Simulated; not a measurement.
## Molecular dynamics, with input and output: CH5BIIn (part 2 of 2)

Continued. System: CH5BIIn. Method: RKS revPBE-d3bj/def2-SVP. The geometry comes from this level: PBE0-D4/def2-TZVP.

Geometry of the input (Å):
```
B  -0.2275  1.3996  -0.6621
C  0.4487  0.0118  -0.5206
In 0.3963  -1.1679  1.3021
I  -1.5257  -0.6539  -1.2923
H  -0.0542  2.0544  -1.6511
H  -0.8640  1.8431  0.2500
H  1.1295  -0.3044  -1.3101
H  1.1780  -2.6989  1.2767
H  -0.4812  -0.4837  2.6074
```

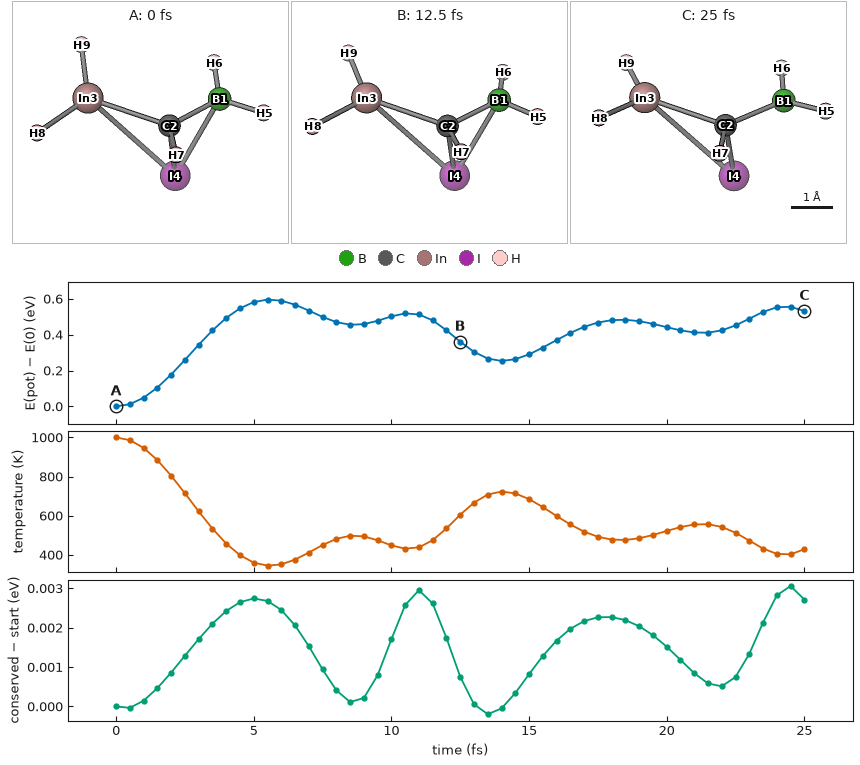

Frames of the molecular dynamics (ball-and-stick, seen at a tilt) above the curves, on which the letters mark them. The trajectory kept here has 51 frames over 25 fs. The temperature starts at 1000 K, ranges from 345 to 1000 K and averages 547 K over the second half. The potential energy ends 0.532 eV above its first value. The conserved quantity stays within 0.0033 eV. After an unweighted best fit of the last frame on the first, the root-mean-square displacement is 0.30 Å, and H9 has moved furthest (0.48 Å).

```
Total energy: -15068.42831218 eV, -553.7545267250 hartree
Atom 0 at    -0.281616     1.491397    -0.795740 Å, force     3.022966    -3.133638    -1.160997 eV/Å
Atom 1 at     0.446534    -0.030680    -0.488585 Å, force    -0.652949     1.824062    -0.165003 eV/Å
Atom 2 at     0.416651    -1.182463     1.327031 Å, force    -0.506730     0.040755     0.929168 eV/Å
Atom 3 at    -1.541252    -0.642326    -1.306342 Å, force    -0.351436    -0.109829    -0.483984 eV/Å
Atom 4 at     0.108098     2.146618    -1.719959 Å, force    -0.022722    -0.006189    -0.586849 eV/Å
Atom 5 at    -0.930736     1.949413    -0.010981 Å, force    -1.662138     0.940716     2.082438 eV/Å
Atom 6 at     1.218735    -0.579142    -1.076619 Å, force    -0.252053     0.747366    -0.601868 eV/Å
Atom 7 at     1.616427    -2.392558     1.450246 Å, force     0.385200    -0.375523     0.010287 eV/Å
Atom 8 at    -0.856594    -0.999926     2.513364 Å, force     0.039862     0.072280    -0.023192 eV/Å
Dipole moment:     0.086693    -0.180706    -0.019832 e Å
```

Trajectory as extended XYZ (Å, eV, eV/Å), 11 of the 51 frames kept, from step=0 to step=50
```
9
Properties=species:S:1:pos:R:3:forces:R:3 step=0 time_fs=0.0 energy=-15068.96039 temperature=1000.0
B    -0.2275    1.3996   -0.6621    0.0030   0.0441   0.0445
C     0.4487    0.0118   -0.5206    0.2409   0.1240   0.1764
In    0.3963   -1.1679    1.3021    0.1051  -0.1097   0.2855
I    -1.5257   -0.6539   -1.2923   -0.5626  -0.2076  -0.2701
H    -0.0542    2.0544   -1.6511    0.0818   0.2810  -0.4133
H    -0.8640    1.8431    0.2500   -0.2587   0.2069   0.3687
H     1.1295   -0.3044   -1.3101    0.4238  -0.1692  -0.4057
H     1.1780   -2.6989    1.2767    0.1300  -0.2850  -0.0092
H    -0.4812   -0.4837    2.6074   -0.1633   0.1155   0.2231
9
Properties=species:S:1:pos:R:3:forces:R:3 step=5 time_fs=2.5 energy=-15068.70087 temperature=714.6
B    -0.2050    1.3537   -0.6689   -2.2886   3.4517   0.6635
C     0.4189    0.0278   -0.5183    1.6021  -1.7589   0.0135
In    0.3982   -1.1685    1.3031   -0.0918   0.2365   0.2651
I    -1.5255   -0.6518   -1.2925   -0.7689  -0.3741  -0.3769
H    -0.0008    2.0162   -1.6798    0.0375   0.0185   0.0572
H    -0.9886    1.9077    0.2291    1.0424  -0.7188  -0.9061
H     1.0908   -0.2051   -1.3652    0.2407  -0.3592   0.2022
H     1.2030   -2.6499    1.3148    0.3746  -0.6590  -0.0568
H    -0.5234   -0.5694    2.6261   -0.1480   0.1633   0.1384
9
Properties=species:S:1:pos:R:3:forces:R:3 step=10 time_fs=5.0 energy=-15068.37853 temperature=360.2
B    -0.1947    1.3265   -0.6725   -3.3227   5.5850   0.1206
C     0.3970    0.0351   -0.5161    2.7439  -3.2199  -0.2561
In    0.4000   -1.1689    1.3043   -0.1453   0.1483   0.4100
I    -1.5256   -0.6498   -1.2928   -0.9232  -0.5000  -0.4734
H     0.0545    1.9798   -1.7058   -0.0612  -0.1176   0.4087
H    -1.0557    1.9330    0.1601    1.3704  -0.9257  -0.8831
H     1.0664   -0.1275   -1.4082    0.0098  -0.5712   0.8324
H     1.2490   -2.6377    1.3497    0.3430  -0.5251  -0.0758
H    -0.5739   -0.6457    2.6524   -0.0147   0.1264  -0.0834
9
Properties=species:S:1:pos:R:3:forces:R:3 step=15 time_fs=7.5 energy=-15068.46132 temperature=450.1
B    -0.2021    1.3290   -0.6754   -2.4484   4.6375  -0.6345
C     0.3882    0.0271   -0.5148    2.3657  -2.6882   0.0813
In    0.4017   -1.1693    1.3057    0.0047  -0.3106   0.6107
I    -1.5261   -0.6480   -1.2935   -0.9937  -0.5747  -0.5630
H     0.1066    1.9380   -1.7099   -0.0911   0.0699   0.2739
H    -1.0455    1.9063    0.0422    0.6276  -0.3368   0.0361
H     1.0454   -0.0844   -1.4060    0.3250  -0.8398   0.5734
H     1.3143   -2.6552    1.3801    0.0709  -0.0376  -0.0868
H    -0.6251   -0.7145    2.6738    0.1393   0.0804  -0.2911
9
Properties=species:S:1:pos:R:3:forces:R:3 step=20 time_fs=10.0 energy=-15068.45816 temperature=448.4
B    -0.2220    1.3561   -0.6823    0.6164   0.9632  -1.9930
C     0.3909    0.0062   -0.5130    0.9610  -0.7760   0.7236
In    0.4034   -1.1698    1.3075    0.2064  -0.7775   0.7763
I    -1.5271   -0.6465   -1.2943   -0.9752  -0.5825  -0.6362
H     0.1537    1.9011   -1.6991   -0.0449   0.4203  -0.1542
H    -1.0067    1.8654   -0.0675   -1.6233   1.2244   1.9380
H     1.0451   -0.0907   -1.3723    0.8381  -0.9315  -0.1793
H     1.3840   -2.6753    1.4054   -0.2017   0.3885  -0.0962
H    -0.6685   -0.7784    2.6785    0.2232   0.0710  -0.3791
9
Properties=species:S:1:pos:R:3:forces:R:3 step=25 time_fs=12.5 energy=-15068.59953 temperature=604.8
B    -0.2399    1.3896   -0.6993    1.1243  -0.7417  -1.2491
C     0.3988   -0.0188   -0.5080    0.3145   0.7785   0.4036
In    0.4053   -1.1707    1.3096    0.3536  -1.0692   0.8811
I    -1.5286   -0.6453   -1.2955   -0.8998  -0.5479  -0.6907
H     0.1978    1.8888   -1.6967   -0.0684   0.6431  -0.4122
H    -1.0502    1.8874   -0.0742   -1.1696   0.9411   1.5034
H     1.0904   -0.1511   -1.3442    0.4878  -0.6795  -0.0171
H     1.4423   -2.6734    1.4249   -0.3356   0.5742  -0.1034
H    -0.6990   -0.8379    2.6611    0.1932   0.1015  -0.3156
9
Properties=species:S:1:pos:R:3:forces:R:3 step=30 time_fs=15.0 energy=-15068.67007 temperature=684.9
B    -0.2523    1.4198   -0.7228   -0.2026  -0.5109   0.4869
C     0.4086   -0.0402   -0.5012    0.4465   1.5567  -0.4521
In    0.4073   -1.1722    1.3122    0.4165  -1.1279   0.8893
I    -1.5305   -0.6443   -1.2970   -0.7929  -0.4883  -0.7196
H     0.2368    1.9132   -1.7162   -0.3129   0.5220  -0.1467
H    -1.1550    1.9607    0.0019    1.1233  -0.4616  -0.4498
H     1.1620   -0.2508   -1.3146   -0.4253  -0.1555   0.6133
H     1.4814   -2.6383    1.4383   -0.2988   0.5109  -0.1022
H    -0.7186   -0.8914    2.6255    0.0462   0.1544  -0.1191
9
Properties=species:S:1:pos:R:3:forces:R:3 step=35 time_fs=17.5 energy=-15068.49254 temperature=492.3
B    -0.2651    1.4471   -0.7443   -0.0790  -0.6472   0.7964
C     0.4204   -0.0540   -0.4963    0.1901   1.9703  -0.5771
In    0.4095   -1.1743    1.3153    0.3348  -0.9034   0.7952
I    -1.5328   -0.6436   -1.2989   -0.6420  -0.3809  -0.7029
H     0.2566    1.9677   -1.7433   -0.6230   0.1686   0.3430
H    -1.2014    2.0115    0.0579    1.7862  -0.9144  -1.1728
H     1.2114   -0.3604   -1.2524   -0.7270   0.2879   0.4755
H     1.5036   -2.5737    1.4457   -0.0826   0.2182  -0.0797
H    -0.7358   -0.9356    2.5830   -0.1575   0.2010   0.1223
9
Properties=species:S:1:pos:R:3:forces:R:3 step=40 time_fs=20.0 energy=-15068.51841 temperature=522.1
B    -0.2781    1.4707   -0.7617    0.7578  -1.1295   0.5003
C     0.4330   -0.0580   -0.4940   -0.6517   2.3316  -0.0081
In    0.4120   -1.1768    1.3188    0.0355  -0.4562   0.7252
I    -1.5354   -0.6431   -1.3011   -0.5000  -0.2915  -0.6547
H     0.2406    2.0329   -1.7520   -0.6693  -0.0992   0.4461
H    -1.1462    2.0106    0.0482    1.2722  -0.7167  -0.8835
H     1.2216   -0.4549   -1.1651   -0.2291   0.3620  -0.3443
H     1.5216   -2.4966    1.4485    0.2611  -0.2077  -0.0337
H    -0.7620   -0.9682    2.5471   -0.2765   0.2072   0.2526
9
Properties=species:S:1:pos:R:3:forces:R:3 step=45 time_fs=22.5 energy=-15068.50879 temperature=513.2
B    -0.2865    1.4876   -0.7767    2.4592  -2.3807  -0.7355
C     0.4424   -0.0503   -0.4919   -1.1673   2.4388   0.3045
In    0.4144   -1.1796    1.3227   -0.3558  -0.0517   0.7925
I    -1.5382   -0.6426   -1.3036   -0.4001  -0.2028  -0.5773
H     0.1860    2.0934   -1.7365   -0.3972  -0.1404   0.0378
H    -1.0217    1.9709   -0.0071   -0.6129   0.3229   0.8729
H     1.2176   -0.5285   -1.0968    0.1616   0.3459  -0.8805
H     1.5547   -2.4310    1.4492    0.5059  -0.4891   0.0088
H    -0.8038   -0.9886    2.5253   -0.1934   0.1571   0.1768
9
Properties=species:S:1:pos:R:3:forces:R:3 step=50 time_fs=25.0 energy=-15068.42825 temperature=428.7
B    -0.2816    1.4914   -0.7957    3.0230  -3.1336  -1.1610
C     0.4465   -0.0307   -0.4886   -0.6529   1.8241  -0.1650
In    0.4167   -1.1825    1.3270   -0.5067   0.0408   0.9292
I    -1.5413   -0.6423   -1.3063   -0.3514  -0.1098  -0.4840
H     0.1081    2.1466   -1.7200   -0.0227  -0.0062  -0.5868
H    -0.9307    1.9494   -0.0110   -1.6621   0.9407   2.0824
H     1.2187   -0.5791   -1.0766   -0.2521   0.7474  -0.6019
H     1.6164   -2.3926    1.4502    0.3852  -0.3755   0.0103
H    -0.8566   -0.9999    2.5134    0.0399   0.0723  -0.0232
```

Results in brief

| quantity | value |
| --- | --- |
| outcome | finished |
| mean temperature over the second half | 547 K |
| trajectory | 50 steps, 25 fs |
| ensemble | nvt_nose_hoover |
| temperature in the input | 1000 K |
| time step | 0.5 fs |
| potential energy (last step) | −15068.4283 eV |
| mean-field energy (last step) | −15067.9110 eV |
| dispersion energy (last step) | −0.5173 eV |
| SCF solution under orbital rotations (last step) | stable |
| largest force (length of the vector) (last step) | 4.506 eV/Å |
| dipole moment (last step) | 0.97 D |
| hardware | 4 threads of AMD EPYC, 23 GiB of memory available, shared host |
| wall time | 46 s (CPU time 2.8 min) |
| peak memory | 0.18 GiB |

So short a trajectory is not equilibrated. The mean temperature stays far from the 1000 K of the thermostat over the second half: the run isn't equilibrated.
